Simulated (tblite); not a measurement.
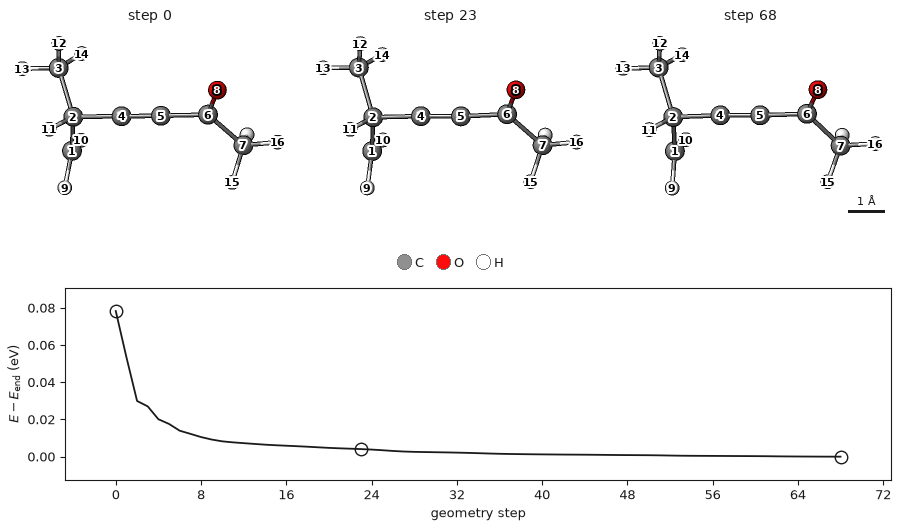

Frames of a relaxation of C7H9O (multiplicity 2), marked on the history of the run. Style: ball-and-stick. Shown at a tilt.

Level of theory: GFN2-xTB geometry optimisation, gas phase in tblite. 

Question: Describe the path.

Answer: The largest move after the best rigid fit is that of an H atom, 0.21 Å. By element the largest moves are H 0.21 Å, C 0.09 Å, O 0.02 Å. Among the contacts that change: C–H 1.111 → 1.087 Å, C–C 1.499 → 1.480 Å, C–O 1.225 → 1.207 Å, C–C 1.515 → 1.533 Å. Bond angles that change, for instance: C–C–C 179.6° → 175.8°, C–C–C 116.0° → 112.6°, C–C–H 112.8° → 110.3°. After 68 geometry steps the energy has fallen by 0.078 eV. From step 0 to 23: an H atom moves most (0.07 Å), energy −0.074 eV. From step 23 to 68: an H atom moves most (0.14 Å), energy −0.004 eV.

The GFN2-xTB geometry optimisation behind this (17 atoms in its input) took 0.39 s on one thread of Arm Neoverse V1, with a peak memory of 0.18 GiB. The host was shared with other jobs, which can slow a run.
